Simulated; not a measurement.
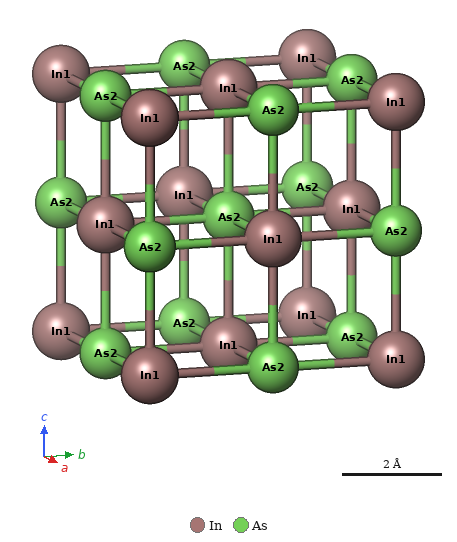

Fig. 1: The structure (ball-and-stick view of the cell 4 times as large as that of the calculation, set on its symmetry axes, seen slightly off an axis; atoms are numbered from 1 in the order of the input). Near neighbours in the crystal (not all of them lie inside the picture): In has 6 As at 2.65 Å; As has 6 In at 2.65 Å.

Run report: InAs, single-point calculation

InAs (2 atoms in the cell), computed with DFT, PBE, PAW with the program's default frozen-core files, scalar-relativistic, no spin polarisation.

Its volume is 0.78 times that of the source entry. It belongs to a series of runs on one base structure; here: volume scaled by 0.78, to set the pressure. Figures and captions count atoms from 1; the log counts them from 0 in places.

The input:
```yaml
crystal:
  lattice:
    - [0.0, 2.6465133249, 2.6465133249]
    - [2.6465133249, 0.0, 2.6465133249]
    - [2.6465133249, 2.6465133249, 0.0]
  atoms:
    - { symbol: In, position: [0.0, 0.0, 0.0] }
    - { symbol: As, position: [0.5, 0.5, 0.5] }
kpoints:
  mp_grid: { grid: [13, 13, 13] }
scf:
  occupations: { method: fermi_dirac, width: 0.05 }
hamiltonian:
  xc: pbe
  pseudopotentials: { kind: paw }
output:
  forces: true
  stress: true
  eigenvalues: true
```

Run on 1 thread of AMD EPYC (Zen 5), 128 GiB of memory available, shared host.

Command:
```bash
dft run input.yaml --threads 1 --pin off --max-ram 3584MiB --backend cpu --events-out ev --progress --plain --runs-dir out
```

What the program printed:
```
Engine: dft, x86_64-unknown-linux-gnu
Pseudopotentials: kind: paw
Pseudopotential: In, paw, valence charge 13, recommended cutoff 420 eV (normal), In.paw
Pseudopotential: As, paw, valence charge 15, recommended cutoff 420 eV (normal), As.paw
Functional definition: PBE
  parameter kappa = 0.804
  parameter beta = 0.06672455060314922
  exchange = pbe_x(kappa = kappa, mu = beta*pi^2/3)
  correlation = pbe_c(beta = beta)
Crystal: 2 atoms, lattice volume = 37.073 Å³
Basis set: ecut = 420 eV, 725 PW (Γ), exchange–correlation on 54×54×54 points (8 copies of the dense FFT grid, shifted against one another)
Bands: 18, of which v1, the nominal top of the filled ones, is band 14 counted from 1 (13 counted from 0)
Symmetry: 48 space group operations
Space group: Fm-3m (ITA 225), of the structure as read, at distance tolerance 3.3e-5 Å
k-points: 84 of 2197
Non-local potential: In, projectors of the file, l = 0: 2, l = 1: 2, l = 2: 2, l = 3: 2
Non-local potential: As, projectors of the file, l = 0: 2, l = 1: 2, l = 2: 3, l = 3: 1
PAW form: soft (Blöchl's): semilocal exchange-correlation on the pseudo side does not see the compensation charge
PAW one-centre angular grid: In, 590 points (default); XC on 64 Gauss nodes
PAW one-centre angular grid: As, 590 points (default); XC on 64 Gauss nodes
Initial density: superposition of atomic densities (neutral atoms: chi_scale 0, normalization atom), corrected by the library's trained network
Initial wavefunctions: pseudopotential atomic-orbital guess
Functional: x = pbe(κ = 0.804, μ = 0.2195149727645171), c = pbe(β = 0.06672455060314922)
SCF iter   1: F=—  HF=-10453.365503 eV  |F-HF|=—  |Δ(HF+E_count)|=         —  Δρ=1.87e-3  dr2=2.22e-3  ethr=1.77e-3  ⟨swp⟩=5.9  Hψ=7620  notcnv=0
preconditioner: auto → Kerker (q_TF=auto, 2.604 Å⁻¹)  [metal: Δε(μ)=0.056 eV  Ē_g=16.011 eV  σ=0.050 eV  W_gap=0.27  n_scr=14 (ndim 8)  ℏωp=25.9 eV  f_vac=0.000  D(μ)=0.93/eV (n_scr^D=8)]
SCF iter   2: F=—  HF=-10453.364336 eV  |F-HF|=—  |Δ(HF+E_count)|=   1.17e-3  Δρ=1.34e-3  dr2=9.30e-4  ethr=7.93e-6  ⟨swp⟩=1.9  Hψ=2482  notcnv=0
SCF iter   3: F=—  HF=-10453.364217 eV  |F-HF|=—  |Δ(HF+E_count)|=   1.18e-4  Δρ=4.83e-4  dr2=7.73e-5  ethr=3.32e-6  ⟨swp⟩=2.0  Hψ=2467  notcnv=0
SCF iter   4: F=—  HF=-10453.364168 eV  |F-HF|=—  |Δ(HF+E_count)|=   4.92e-5  Δρ=2.83e-4  dr2=2.09e-5  ethr=2.76e-7  ⟨swp⟩=2.0  Hψ=2477  notcnv=0
SCF iter   5: F=—  HF=-10453.364170 eV  |F-HF|=—  |Δ(HF+E_count)|=   2.01e-6  Δρ=1.47e-4  dr2=5.04e-6  ethr=7.46e-8  ⟨swp⟩=3.0  Hψ=2698  notcnv=0
SCF iter   6: F=—  HF=-10453.364172 eV  |F-HF|=—  |Δ(HF+E_count)|=   1.28e-6  Δρ=5.20e-5  dr2=8.01e-7  ethr=1.80e-8  ⟨swp⟩=2.0  Hψ=2656  notcnv=0
SCF iter   7: F=-10453.364171 eV  HF=-10453.364171 eV  |F-HF|=4.06e-8  |Δ(HF+E_count)|=   2.33e-7  Δρ=1.23e-5  dr2=5.71e-8  ethr=3.57e-10  ⟨swp⟩=3.2  Hψ=6032  notcnv=0
SCF 1 converged in 7 iterations: F = -10453.364171 eV  dr2 = 5.71e-8
  greatest PAW one-centre occupation: 0.999 electrons in one spin orbital (limit 2), on the As atom at site 1 (counted from 0), in its partial waves of l = 2
SCF converged after 7 iterations
Free energy (F): -10453.364171 eV
Harris-Foulkes:  -10453.364171 eV  (|F-HF|=4.06e-8)
Internal energy: -10453.356758 eV  (E = F + TS)
E sigma→0 (E₀):  -10453.360465 eV
Entropy (-TS):   -0.007414 eV (-3.707 meV/atom)
Fermi energy:    14.049047 eV
--- Per-component energies (eV) ---
  E_band       = -151.535995
  E_kinetic    = 353.951086
  E_local      = -2413.436443  (includes V_loc(G=0)·N_el)
  E_nonlocal   = -303.012508
  E_hartree    = 1232.783521
  E_xc         = -298.330917
  E_vxc        = -183.747888  (∫ρ·V_xc dr)
  E_paw        = -5990.013925  (= ΣΔE_a)
  E_vpaw       = -70.867433  (= ΣTr[D̂ρ^β])
  E_aug_tail   = 0.000035  (compensation charges beyond the density's cutoff)
  E_ewald      = -3035.297608
  E_smearing   = -0.007414  (= −TS)
  E_closure    = 0.000000  (closes the sum)
  Σ components = -10453.364171   (vs F -10453.364171, Δ=0.00e0)
--- Forces (eV/Å), atoms counted from 1 ---
  atom   1  In    -0.00000000     0.00000000    -0.00000000
  atom   2  As     0.00000000    -0.00000000     0.00000000
  max |Σ_I F_I| component: 7.89e-31 eV/Å
--- Stress (GPa, compression-positive) ---
       27.708717      -0.000000      -0.000000
       -0.000000      27.708717       0.000000
        0.000000      -0.000000      27.708717
  P = ⅓ Tr σ = 27.7087 GPa (277.087 kbar)
--- Band table (eV; the first three rows and the last of 84) ---
  k-point 0: bands = ["-21.2612", "-21.2612", "-21.2457", "-21.2457", "-21.2457", "-0.7252", "-0.7252", "-0.6970", "-0.6970", "-0.6970", "-0.0411", "13.6829", "13.6829", "13.6829", "15.4471", "21.4987", "21.4987", "21.4987"]
  k-point 1: bands = ["-21.2611", "-21.2611", "-21.2456", "-21.2455", "-21.2455", "-0.7316", "-0.7316", "-0.6984", "-0.6913", "-0.6913", "0.0460", "12.7425", "13.7014", "13.7014", "16.2258", "20.7855", "21.4531", "21.4531"]
  k-point 2: bands = ["-21.2608", "-21.2608", "-21.2454", "-21.2451", "-21.2451", "-0.7521", "-0.7521", "-0.7041", "-0.6725", "-0.6725", "0.3066", "11.2285", "13.7605", "13.7605", "17.0913", "20.2657", "20.6709", "20.6709"]
  k-point 83: bands = ["-21.2614", "-21.2589", "-21.2444", "-21.2437", "-21.2411", "-1.2100", "-0.7604", "-0.6844", "-0.6516", "-0.5229", "4.1623", "8.1380", "9.2145", "9.3267", "17.0617", "18.9757", "20.7653", "21.8650"]
```

Summary:

| quantity | value |
| --- | --- |
| outcome | converged |
| space group (tolerance 0.01 Å) | Fm-3m (225) |
| electrons treated | 28 |
| free energy | −10453.3642 eV |
| Fermi energy | 14.049 eV |
| pressure | 27.71 GPa |
| largest force (length of the vector) | under 0.001 eV/Å |
| wall time | 1.2 s |
| peak memory | 0.41 GiB |

Remarks:

The cell is under a pressure of 28 GPa at this level, so it is not at its equilibrium volume.
